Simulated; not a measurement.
Molecular dynamics, with input and output: WH₅Cl (part 1 of 3)

- system: WH₅Cl
- method: RKS revPBE/def2-SVP

It belongs to a series of runs on one base structure; here: dynamics from the highest image of the converged band. Figures and captions count atoms from 1; the log counts them from 0 in places.

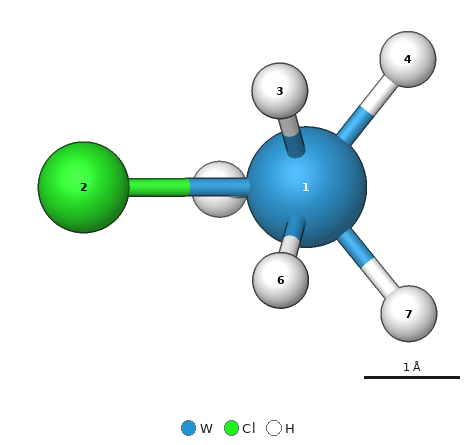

Figure 1. The input geometry (ball-and-stick view, seen at a tilt; atoms are numbered from 1 in the order of the input). Sticks mark near contacts. Bond lengths as drawn: Cl–W 2.41 Å and H–W 1.67 to 1.72 Å.

### Key numbers

```tsv
quantity	value
outcome	finished
mean temperature over the second half	170 K
trajectory	200 steps, 100 fs
ensemble	nve
temperature in the input	300.0 K
time step	0.5 fs
potential energy (last step)	−14423.2571 eV
mean-field energy (last step)	−14423.2571 eV
largest force (length of the vector) (last step)	1.233 eV/Å
hardware	2 threads of AMD EPYC (Zen 3), 24 GiB of memory available, shared host
wall time	3.2 min (CPU time 6.2 min)
peak memory	0.16 GiB
```

### Notes

So short a trajectory is not equilibrated.

### Input file
```yaml
crystal:
  periodic: [false, false, false]
  atoms:
    - { symbol: W, position_ang: [-0.091048, 0.165963, -0.019052] }
    - { symbol: Cl, position_ang: [0.373529, -0.929501, 2.073089] }
    - { symbol: H, position_ang: [1.428789, 0.608107, 0.528383] }
    - { symbol: H, position_ang: [0.389287, 1.755956, -0.466684] }
    - { symbol: H, position_ang: [-1.505057, 0.14125, 0.928995] }
    - { symbol: H, position_ang: [0.919963, -1.14431, -0.276265] }
    - { symbol: H, position_ang: [-0.294162, -0.597467, -1.547166] }
basis:
  gaussian: { orbitals: def2-SVP }
hamiltonian:
  xc: revpbe
md:
  timestep: 0.5
  n_steps: 200
  ensemble: nve
  temperature: 300.0
  initial_velocities: maxwell_boltzmann
  seed: 7339
```

Launch command:
```bash
dft run input.yaml --threads 2 --pin off --max-ram 3072MiB --backend cpu --events-out ev --progress --plain --runs-dir out
```

### Output
```
Engine: dft, x86_64-unknown-linux-gnu
Functional definition: revPBE
  parameter kappa = 1.245
  parameter beta = 0.06672455060314922
  exchange = pbe_x(kappa = kappa, mu = beta*pi^2/3)
  correlation = pbe_c(beta = beta)
792 factors; their error is unknown
mean field evaluation 1: about -14422.2922 eV, gradient 1.7e1 eV
mean field evaluation 2: about -14422.1068 eV, gradient 2.1e1 eV
mean field evaluation 4: about -14423.2114 eV, gradient 5.1e0 eV
mean field evaluation 8: about -14423.2401 eV, gradient 2.1e-1 eV
mean field evaluation 16: about -14423.2402 eV, gradient 6.4e-5 eV
mean field -14423.24017640 eV, -530.0443000594 hartree, gradient 6.4e-5 eV, S^2 0.000000; 0 other end points of the search recorded, 0 dependent functions left out
the calculation of the forces begins
reference -14423.24024873 eV, -530.0443027174 hartree; 18, 18 occupied and 57, 57 virtual orbitals, 792 factors
md step     0: t =     0.00 fs  T =   300.0 K  F+E_penalty+E_count = -14423.24017640 eV  E_kin = 0.193890 eV  conserved = -14423.04628640 eV  (27 SCF iters)
these checks for a lower state are left out or cut short: starts, cluster_reference, orbital_swaps, neighbouring_geometries, increment
792 factors; their error is unknown
mean field -14423.23644394 eV, -530.0441628941 hartree, gradient 1.9e-5 eV, S^2 0.000000; 0 other end points of the search recorded, 0 dependent functions left out
the calculation of the forces begins
reference -14423.23651649 eV, -530.0441655603 hartree; 18, 18 occupied and 57, 57 virtual orbitals, 792 factors
md step     1: t =     0.50 fs  T =   294.2 K  F+E_penalty+E_count = -14423.23644394 eV  E_kin = 0.190166 eV  conserved = -14423.04627787 eV  (31 SCF iters)
[... from here on the SCF iterations and repeated set-up lines of each step are left out, up to the last step ...]
md step     2: t =     1.00 fs  T =   277.5 K  F+E_penalty+E_count = -14423.22555241 eV  E_kin = 0.179343 eV  conserved = -14423.04620957 eV  (30 SCF iters)
md step     3: t =     1.50 fs  T =   251.6 K  F+E_penalty+E_count = -14423.20866303 eV  E_kin = 0.162577 eV  conserved = -14423.04608610 eV  (31 SCF iters)
md step     4: t =     2.00 fs  T =   219.5 K  F+E_penalty+E_count = -14423.18779396 eV  E_kin = 0.141871 eV  conserved = -14423.04592293 eV  (31 SCF iters)
md step     5: t =     2.50 fs  T =   185.4 K  F+E_penalty+E_count = -14423.16556838 eV  E_kin = 0.119823 eV  conserved = -14423.04574539 eV  (32 SCF iters)
md step     6: t =     3.00 fs  T =   153.5 K  F+E_penalty+E_count = -14423.14481395 eV  E_kin = 0.099230 eV  conserved = -14423.04558443 eV  (32 SCF iters)
md step     7: t =     3.50 fs  T =   127.8 K  F+E_penalty+E_count = -14423.12807992 eV  E_kin = 0.082610 eV  conserved = -14423.04546990 eV  (30 SCF iters)
md step     8: t =     4.00 fs  T =   111.0 K  F+E_penalty+E_count = -14423.11717486 eV  E_kin = 0.071752 eV  conserved = -14423.04542308 eV  (32 SCF iters)
md step     9: t =     4.50 fs  T =   104.3 K  F+E_penalty+E_count = -14423.11283825 eV  E_kin = 0.067387 eV  conserved = -14423.04545102 eV  (32 SCF iters)
md step    10: t =     5.00 fs  T =   106.9 K  F+E_penalty+E_count = -14423.11463173 eV  E_kin = 0.069087 eV  conserved = -14423.04554464 eV  (32 SCF iters)
md step    11: t =     5.50 fs  T =   116.7 K  F+E_penalty+E_count = -14423.12107807 eV  E_kin = 0.075397 eV  conserved = -14423.04568152 eV  (32 SCF iters)
md step    12: t =     6.00 fs  T =   130.2 K  F+E_penalty+E_count = -14423.13000645 eV  E_kin = 0.084174 eV  conserved = -14423.04583213 eV  (32 SCF iters)
md step    13: t =     6.50 fs  T =   144.0 K  F+E_penalty+E_count = -14423.13901016 eV  E_kin = 0.093043 eV  conserved = -14423.04596723 eV  (32 SCF iters)
md step    14: t =     7.00 fs  T =   154.5 K  F+E_penalty+E_count = -14423.14590387 eV  E_kin = 0.099840 eV  conserved = -14423.04606410 eV  (33 SCF iters)
md step    15: t =     7.50 fs  T =   159.3 K  F+E_penalty+E_count = -14423.14908459 eV  E_kin = 0.102975 eV  conserved = -14423.04611006 eV  (32 SCF iters)
md step    16: t =     8.00 fs  T =   157.3 K  F+E_penalty+E_count = -14423.14774081 eV  E_kin = 0.101638 eV  conserved = -14423.04610278 eV  (34 SCF iters)
md step    17: t =     8.50 fs  T =   148.3 K  F+E_penalty+E_count = -14423.14189978 eV  E_kin = 0.095851 eV  conserved = -14423.04604852 eV  (29 SCF iters)
md step    18: t =     9.00 fs  T =   133.7 K  F+E_penalty+E_count = -14423.13233790 eV  E_kin = 0.086378 eV  conserved = -14423.04595950 eV  (33 SCF iters)
md step    19: t =     9.50 fs  T =   115.3 K  F+E_penalty+E_count = -14423.12039696 eV  E_kin = 0.074546 eV  conserved = -14423.04585053 eV  (32 SCF iters)
md step    20: t =    10.00 fs  T =    96.0 K  F+E_penalty+E_count = -14423.10775400 eV  E_kin = 0.062017 eV  conserved = -14423.04573670 eV  (33 SCF iters)
md step    21: t =    10.50 fs  T =    78.2 K  F+E_penalty+E_count = -14423.09618354 eV  E_kin = 0.050552 eV  conserved = -14423.04563119 eV  (33 SCF iters)
md step    22: t =    11.00 fs  T =    64.7 K  F+E_penalty+E_count = -14423.08734195 eV  E_kin = 0.041797 eV  conserved = -14423.04554524 eV  (32 SCF iters)
md step    23: t =    11.50 fs  T =    57.4 K  F+E_penalty+E_count = -14423.08258759 eV  E_kin = 0.037101 eV  conserved = -14423.04548684 eV  (31 SCF iters)
md step    24: t =    12.00 fs  T =    57.8 K  F+E_penalty+E_count = -14423.08284719 eV  E_kin = 0.037386 eV  conserved = -14423.04546120 eV  (30 SCF iters)
md step    25: t =    12.50 fs  T =    66.6 K  F+E_penalty+E_count = -14423.08852883 eV  E_kin = 0.043058 eV  conserved = -14423.04547072 eV  (32 SCF iters)
md step    26: t =    13.00 fs  T =    83.5 K  F+E_penalty+E_count = -14423.09948129 eV  E_kin = 0.053966 eV  conserved = -14423.04551513 eV  (31 SCF iters)
md step    27: t =    13.50 fs  T =   107.4 K  F+E_penalty+E_count = -14423.11499853 eV  E_kin = 0.069407 eV  conserved = -14423.04559141 eV  (30 SCF iters)
md step    28: t =    14.00 fs  T =   136.4 K  F+E_penalty+E_count = -14423.13386894 eV  E_kin = 0.088175 eV  conserved = -14423.04569389 eV  (32 SCF iters)
md step    29: t =    14.50 fs  T =   168.1 K  F+E_penalty+E_count = -14423.15446924 eV  E_kin = 0.108655 eV  conserved = -14423.04581439 eV  (31 SCF iters)
md step    30: t =    15.00 fs  T =   199.5 K  F+E_penalty+E_count = -14423.17490156 eV  E_kin = 0.128960 eV  conserved = -14423.04594190 eV  (31 SCF iters)
md step    31: t =    15.50 fs  T =   227.6 K  F+E_penalty+E_count = -14423.19317233 eV  E_kin = 0.147109 eV  conserved = -14423.04606336 eV  (31 SCF iters)
md step    32: t =    16.00 fs  T =   249.5 K  F+E_penalty+E_count = -14423.20740367 eV  E_kin = 0.161240 eV  conserved = -14423.04616416 eV  (31 SCF iters)
md step    33: t =    16.50 fs  T =   262.8 K  F+E_penalty+E_count = -14423.21606360 eV  E_kin = 0.169834 eV  conserved = -14423.04623007 eV  (30 SCF iters)
md step    34: t =    17.00 fs  T =   266.0 K  F+E_penalty+E_count = -14423.21818908 eV  E_kin = 0.171940 eV  conserved = -14423.04624902 eV  (31 SCF iters)
md step    35: t =    17.50 fs  T =   258.9 K  F+E_penalty+E_count = -14423.21356948 eV  E_kin = 0.167355 eV  conserved = -14423.04621405 eV  (30 SCF iters)
md step    36: t =    18.00 fs  T =   242.5 K  F+E_penalty+E_count = -14423.20284881 eV  E_kin = 0.156723 eV  conserved = -14423.04612534 eV  (28 SCF iters)
md step    37: t =    18.50 fs  T =   219.0 K  F+E_penalty+E_count = -14423.18751011 eV  E_kin = 0.141517 eV  conserved = -14423.04599269 eV  (31 SCF iters)
md step    38: t =    19.00 fs  T =   191.7 K  F+E_penalty+E_count = -14423.16971373 eV  E_kin = 0.123879 eV  conserved = -14423.04583506 eV  (32 SCF iters)
md step    39: t =    19.50 fs  T =   164.5 K  F+E_penalty+E_count = -14423.15199203 eV  E_kin = 0.106313 eV  conserved = -14423.04567865 eV  (32 SCF iters)
md step    40: t =    20.00 fs  T =   141.2 K  F+E_penalty+E_count = -14423.13683675 eV  E_kin = 0.091285 eV  conserved = -14423.04555202 eV  (32 SCF iters)
md step    41: t =    20.50 fs  T =   125.0 K  F+E_penalty+E_count = -14423.12625436 eV  E_kin = 0.080775 eV  conserved = -14423.04547958 eV  (31 SCF iters)
md step    42: t =    21.00 fs  T =   117.5 K  F+E_penalty+E_count = -14423.12138906 eV  E_kin = 0.075914 eV  conserved = -14423.04547525 eV  (31 SCF iters)
md step    43: t =    21.50 fs  T =   118.8 K  F+E_penalty+E_count = -14423.12230915 eV  E_kin = 0.076771 eV  conserved = -14423.04553843 eV  (31 SCF iters)
md step    44: t =    22.00 fs  T =   127.4 K  F+E_penalty+E_count = -14423.12801724 eV  E_kin = 0.082363 eV  conserved = -14423.04565398 eV  (33 SCF iters)
md step    45: t =    22.50 fs  T =   140.6 K  F+E_penalty+E_count = -14423.13668440 eV  E_kin = 0.090888 eV  conserved = -14423.04579624 eV  (32 SCF iters)
md step    46: t =    23.00 fs  T =   154.9 K  F+E_penalty+E_count = -14423.14604705 eV  E_kin = 0.100111 eV  conserved = -14423.04593578 eV  (30 SCF iters)
md step    47: t =    23.50 fs  T =   166.8 K  F+E_penalty+E_count = -14423.15386460 eV  E_kin = 0.107818 eV  conserved = -14423.04604644 eV  (32 SCF iters)
md step    48: t =    24.00 fs  T =   173.6 K  F+E_penalty+E_count = -14423.15833017 eV  E_kin = 0.112220 eV  conserved = -14423.04611056 eV  (32 SCF iters)
md step    49: t =    24.50 fs  T =   173.7 K  F+E_penalty+E_count = -14423.15835383 eV  E_kin = 0.112233 eV  conserved = -14423.04612122 eV  (32 SCF iters)
md step    50: t =    25.00 fs  T =   166.5 K  F+E_penalty+E_count = -14423.15368164 eV  E_kin = 0.107600 eV  conserved = -14423.04608143 eV  (32 SCF iters)
md step    51: t =    25.50 fs  T =   153.0 K  F+E_penalty+E_count = -14423.14485850 eV  E_kin = 0.098857 eV  conserved = -14423.04600170 eV  (32 SCF iters)
md step    52: t =    26.00 fs  T =   134.9 K  F+E_penalty+E_count = -14423.13307135 eV  E_kin = 0.087175 eV  conserved = -14423.04589665 eV  (32 SCF iters)
md step    53: t =    26.50 fs  T =   114.7 K  F+E_penalty+E_count = -14423.11992296 eV  E_kin = 0.074141 eV  conserved = -14423.04578225 eV  (32 SCF iters)
md step    54: t =    27.00 fs  T =    95.2 K  F+E_penalty+E_count = -14423.10718317 eV  E_kin = 0.061510 eV  conserved = -14423.04567309 eV  (29 SCF iters)
md step    55: t =    27.50 fs  T =    78.9 K  F+E_penalty+E_count = -14423.09655524 eV  E_kin = 0.050974 eV  conserved = -14423.04558143 eV  (32 SCF iters)
md step    56: t =    28.00 fs  T =    68.0 K  F+E_penalty+E_count = -14423.08947941 eV  E_kin = 0.043963 eV  conserved = -14423.04551610 eV  (32 SCF iters)
md step    57: t =    28.50 fs  T =    64.2 K  F+E_penalty+E_count = -14423.08698694 eV  E_kin = 0.041504 eV  conserved = -14423.04548266 eV  (31 SCF iters)
md step    58: t =    29.00 fs  T =    68.3 K  F+E_penalty+E_count = -14423.08960708 eV  E_kin = 0.044124 eV  conserved = -14423.04548345 eV  (32 SCF iters)
md step    59: t =    29.50 fs  T =    80.2 K  F+E_penalty+E_count = -14423.09732622 eV  E_kin = 0.051808 eV  conserved = -14423.04551787 eV  (32 SCF iters)
md step    60: t =    30.00 fs  T =    99.0 K  F+E_penalty+E_count = -14423.10959612 eV  E_kin = 0.064014 eV  conserved = -14423.04558259 eV  (31 SCF iters)
md step    61: t =    30.50 fs  T =   123.3 K  F+E_penalty+E_count = -14423.12538729 eV  E_kin = 0.079716 eV  conserved = -14423.04567172 eV  (32 SCF iters)
md step    62: t =    31.00 fs  T =   150.9 K  F+E_penalty+E_count = -14423.14328414 eV  E_kin = 0.097507 eV  conserved = -14423.04577733 eV  (30 SCF iters)
md step    63: t =    31.50 fs  T =   179.1 K  F+E_penalty+E_count = -14423.16161626 eV  E_kin = 0.115727 eV  conserved = -14423.04588938 eV  (32 SCF iters)
md step    64: t =    32.00 fs  T =   205.2 K  F+E_penalty+E_count = -14423.17862062 eV  E_kin = 0.132624 eV  conserved = -14423.04599656 eV  (32 SCF iters)
md step    65: t =    32.50 fs  T =   226.7 K  F+E_penalty+E_count = -14423.19262431 eV  E_kin = 0.146537 eV  conserved = -14423.04608710 eV  (32 SCF iters)
md step    66: t =    33.00 fs  T =   241.5 K  F+E_penalty+E_count = -14423.20223340 eV  E_kin = 0.156084 eV  conserved = -14423.04614963 eV  (32 SCF iters)
md step    67: t =    33.50 fs  T =   248.1 K  F+E_penalty+E_count = -14423.20651045 eV  E_kin = 0.160335 eV  conserved = -14423.04617509 eV  (32 SCF iters)
md step    68: t =    34.00 fs  T =   246.0 K  F+E_penalty+E_count = -14423.20511583 eV  E_kin = 0.158958 eV  conserved = -14423.04615787 eV  (32 SCF iters)
md step    69: t =    34.50 fs  T =   235.6 K  F+E_penalty+E_count = -14423.19838981 eV  E_kin = 0.152292 eV  conserved = -14423.04609781 eV  (32 SCF iters)
md step    70: t =    35.00 fs  T =   218.7 K  F+E_penalty+E_count = -14423.18735015 eV  E_kin = 0.141350 eV  conserved = -14423.04600057 eV  (33 SCF iters)
md step    71: t =    35.50 fs  T =   197.6 K  F+E_penalty+E_count = -14423.17359216 eV  E_kin = 0.127713 eV  conserved = -14423.04587894 eV  (32 SCF iters)
md step    72: t =    36.00 fs  T =   175.4 K  F+E_penalty+E_count = -14423.15908499 eV  E_kin = 0.113334 eV  conserved = -14423.04575084 eV  (31 SCF iters)
md step    73: t =    36.50 fs  T =   155.1 K  F+E_penalty+E_count = -14423.14588438 eV  E_kin = 0.100247 eV  conserved = -14423.04563731 eV  (29 SCF iters)
md step    74: t =    37.00 fs  T =   139.6 K  F+E_penalty+E_count = -14423.13580018 eV  E_kin = 0.090241 eV  conserved = -14423.04555873 eV  (32 SCF iters)
md step    75: t =    37.50 fs  T =   130.8 K  F+E_penalty+E_count = -14423.13007887 eV  E_kin = 0.084549 eV  conserved = -14423.04553016 eV  (32 SCF iters)
md step    76: t =    38.00 fs  T =   129.4 K  F+E_penalty+E_count = -14423.12917107 eV  E_kin = 0.083614 eV  conserved = -14423.04555735 eV  (32 SCF iters)
md step    77: t =    38.50 fs  T =   134.6 K  F+E_penalty+E_count = -14423.13264438 eV  E_kin = 0.087010 eV  conserved = -14423.04563475 eV  (34 SCF iters)
md step    78: t =    39.00 fs  T =   144.7 K  F+E_penalty+E_count = -14423.13927162 eV  E_kin = 0.093525 eV  conserved = -14423.04574642 eV  (32 SCF iters)
md step    79: t =    39.50 fs  T =   156.9 K  F+E_penalty+E_count = -14423.14727997 eV  E_kin = 0.101411 eV  conserved = -14423.04586944 eV  (33 SCF iters)
md step    80: t =    40.00 fs  T =   168.2 K  F+E_penalty+E_count = -14423.15470492 eV  E_kin = 0.108725 eV  conserved = -14423.04597989 eV  (33 SCF iters)
md step    81: t =    40.50 fs  T =   175.9 K  F+E_penalty+E_count = -14423.15976412 eV  E_kin = 0.113706 eV  conserved = -14423.04605800 eV  (33 SCF iters)
md step    82: t =    41.00 fs  T =   178.1 K  F+E_penalty+E_count = -14423.16116979 eV  E_kin = 0.115078 eV  conserved = -14423.04609189 eV  (33 SCF iters)
md step    83: t =    41.50 fs  T =   173.7 K  F+E_penalty+E_count = -14423.15832110 eV  E_kin = 0.112242 eV  conserved = -14423.04607884 eV  (34 SCF iters)
md step    84: t =    42.00 fs  T =   163.0 K  F+E_penalty+E_count = -14423.15135480 eV  E_kin = 0.105331 eV  conserved = -14423.04602398 eV  (32 SCF iters)
md step    85: t =    42.50 fs  T =   147.2 K  F+E_penalty+E_count = -14423.14106860 eV  E_kin = 0.095130 eV  conserved = -14423.04593875 eV  (31 SCF iters)
md step    86: t =    43.00 fs  T =   128.3 K  F+E_penalty+E_count = -14423.12875043 eV  E_kin = 0.082913 eV  conserved = -14423.04583717 eV  (31 SCF iters)
```
